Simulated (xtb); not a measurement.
# GFN2-xTB run of CH2BBrN− (SMILES N#C[BH2-]Br)

What is the solvation energy at fixed shape (ALPB, ch2cl2) of CH2BBrN− at GFN2-xTB? 

Program for the calculation: xtb 6.7.1 later snapshot.

1 further run of the same task is left out (set aside as unsound or not needed).

## 1. The molecule

CH2BBrN− has 6 atoms, charge -1, and is taken as a singlet. SMILES: `N#C[BH2-]Br`. The coordinates come from a GFN2-xTB relaxation.

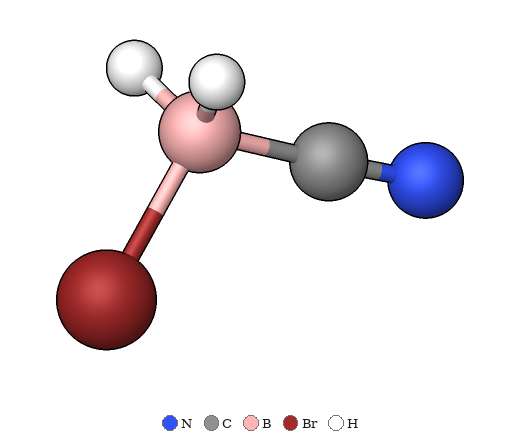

Viewed from a chosen angle; nitrogen blue, carbon grey, boron pink, bromine red, hydrogen white.

## 2. Energy and one-electron properties at GFN2-xTB

File xtb.inp:

```
$chrg -1
$spin 0
$end
```

File coord:

```
$coord
      1.398945352799     -3.713614191070      1.516486317751  n
      0.767871313480     -1.764701844221      0.768683895714  c
      0.007294342841      0.894709730965     -0.199460592454  b
     -3.499546015672      0.633303916146     -1.815025250919  br
      1.459813431273      1.591470650376     -1.816914977044  h
     -0.134378424722      2.358831737803      1.546211709691  h
$end
```

On the command line:

```sh
$ xtb --gfn 2 --esp -I xtb.inp -- coord > coord.out
```

Output:

```text
* xtb version 6.7.1
[...]
          :  # basis functions                  24          :
[...]
          :  # electrons                        22          :
[...]
          :  Hamiltonian                  GFN2-xTB          :
[...]
          :  net charge                         -1          :
          :  unpaired electrons                  0          :
[...]
   *** convergence criteria satisfied after 14 iterations ***
[...]
         ::                     SUMMARY                     ::
         :::::::::::::::::::::::::::::::::::::::::::::::::::::
         :: total energy             -11.655200178515 Eh    ::
         :: gradient norm              0.000954077979 Eh/a0 ::
         :: HOMO-LUMO gap              4.745749722714 eV    ::
         ::.................................................::
         :: SCC energy               -11.784924162034 Eh    ::
         :: -> isotropic ES            0.152956164763 Eh    ::
         :: -> anisotropic ES         -0.006344343065 Eh    ::
         :: -> anisotropic XC         -0.007018329238 Eh    ::
         :: -> dispersion             -0.004553876522 Eh    ::
         :: repulsion energy           0.129723983520 Eh    ::
         :: add. restraining           0.000000000000 Eh    ::
         :: total charge              -1.000000000000 e     ::
         :::::::::::::::::::::::::::::::::::::::::::::::::::::
[...]
        11        2.0000           -0.2068365              -5.6283 (HOMO)
        12                         -0.0324335              -0.8826 (LUMO)
[...]
     #   Z          covCN         q      C6AA      α(0)
     1   7          0.911    -0.371    29.582     7.866
     2   6          1.852     0.013    30.806     8.966
     3   5          3.582     0.274    17.624     6.905
     4  35          0.875    -0.487   198.851    22.736
     5   1          0.922    -0.214    11.959     5.408
     6   1          0.922    -0.214    11.958     5.408
[...]
     #   Z sym  total        # sym  WBO       # sym  WBO       # sym  WBO
 ---------------------------------------------------------------------------
     1   7      2.963 --     2      2.843
     2   6      3.818 --     1      2.843     3      0.940
     3   5      3.506 --     2      0.940     5      0.920     6      0.920
                             4      0.682
     4  35      0.713 --     3      0.682
     5   1      0.954 --     3      0.920
     6   1      0.954 --     3      0.920
 ---------------------------------------------------------------------------
[...]
molecular dipole:
                 x           y           z       tot (Debye)
 q only:        0.912       0.446       0.334
   full:        1.970       0.741       0.772       5.699
molecular quadrupole (traceless):
[...]
          | TOTAL ENERGY              -11.655200178515 Eh   |
          | GRADIENT NORM               0.000954077979 Eh/α |
          | HOMO-LUMO GAP               4.745749722714 eV   |
           -------------------------------------------------
[...]
```

Standard error:

```text
normal termination of xtb
```

It took 0.36 s on 1 thread of Arm Neoverse N1, shared host.

Atomic charges (e):

| atom | Mulliken |
| --- | --- |
| N1 | -0.371 |
| C2 | +0.013 |
| B3 | +0.274 |
| Br4 | -0.487 |
| H5 | -0.214 |
| H6 | -0.214 |

## 3. The charge distribution at GFN2-xTB (ALPB ch2cl2)

coord is that of step 2.

On the command line:

```sh
$ xtb coord -c -1 --esp --alpb ch2cl2 | tee out.txt
```

Output:

```text
* xtb version 6.7.1
[...]
      * Solvation model:               ALPB
        Solvent                        ch2cl2
[...]
        Solvent mass                       8.4930E+01 g/mol
[...]
          :  # basis functions                  24          :
[...]
          :  # electrons                        22          :
[...]
          :  Hamiltonian                  GFN2-xTB          :
[...]
          :  net charge                         -1          :
          :  unpaired electrons                  0          :
[...]
   *** convergence criteria satisfied after 13 iterations ***
[...]
         ::                     SUMMARY                     ::
         :::::::::::::::::::::::::::::::::::::::::::::::::::::
         :: total energy             -11.735162550539 Eh    ::
         :: w/o Gsasa/hb/shift       -11.727736655514 Eh    ::
         :: gradient norm              0.003891053958 Eh/a0 ::
         :: HOMO-LUMO gap              4.678994325958 eV    ::
         ::.................................................::
         :: SCC energy               -11.864886534058 Eh    ::
         :: -> isotropic ES            0.152283335784 Eh    ::
         :: -> anisotropic ES         -0.007033121854 Eh    ::
         :: -> anisotropic XC         -0.007816511753 Eh    ::
         :: -> dispersion             -0.004608140760 Eh    ::
         :: -> Gsolv                  -0.080023651605 Eh    ::
         ::    -> Gelec               -0.072597756581 Eh    ::
         ::    -> Gsasa               -0.011574592385 Eh    ::
         ::    -> Ghb                  0.000000000000 Eh    ::
         ::    -> Gshift               0.004148697361 Eh    ::
[...]
        11        2.0000           -0.3515384              -9.5658 (HOMO)
        12                         -0.1795885              -4.8869 (LUMO)
[...]
     #   Z          covCN         q      C6AA      α(0)
     1   7          0.911    -0.367    29.458     7.850
     2   6          1.852     0.008    30.952     8.987
     3   5          3.582     0.274    17.627     6.905
     4  35          0.875    -0.474   198.461    22.714
     5   1          0.922    -0.220    12.476     5.524
     6   1          0.922    -0.220    12.465     5.521
[...]
molecular dipole:
                 x           y           z       tot (Debye)
 q only:        0.861       0.424       0.315
   full:        1.960       0.729       0.770       5.663
molecular quadrupole (traceless):
[...]
          | TOTAL ENERGY              -11.735162550539 Eh   |
          | GRADIENT NORM               0.003891053958 Eh/α |
          | HOMO-LUMO GAP               4.678994325958 eV   |
           -------------------------------------------------
[...]
```

Standard error:

```text
normal termination of xtb
```

Wall time 0.36 s (1 thread of Arm Neoverse N1, shared host).

Atomic charges (e):

```
atom  Mulliken
  N1    -0.367
  C2    +0.008
  B3    +0.274
 Br4    -0.474
  H5    -0.220
  H6    -0.220
```

## 4. Results

At GFN2-xTB:

```
                                        quantity          value
                         gas phase: total energy   -11.65520 Eh
                          gas phase: HOMO energy       -5.63 eV
                          gas phase: LUMO energy       -0.88 eV
                        gas phase: HOMO–LUMO gap        4.75 eV
                    gas phase: dispersion energy  -11.96 kJ/mol
       gas phase: mean polarisability (D4 model)     57.3 bohr³
                      ALPB, ch2cl2: total energy   -11.73516 Eh
                       ALPB, ch2cl2: HOMO energy       -9.57 eV
                       ALPB, ch2cl2: LUMO energy       -4.89 eV
                     ALPB, ch2cl2: HOMO–LUMO gap        4.68 eV
                 ALPB, ch2cl2: dispersion energy  -12.10 kJ/mol
        ALPB, ch2cl2: solvent term in the energy  -210.1 kJ/mol
    ALPB, ch2cl2: mean polarisability (D4 model)     57.5 bohr³
energy change from gas to solvent at fixed shape      -2.176 eV
```

In words: The solvent model (ALPB, ch2cl2) lowers the energy by 2.18 eV (−210 kJ/mol) at the same shape. Mulliken charges (gas phase) run from -0.49 on Br4 to +0.27 on B3.
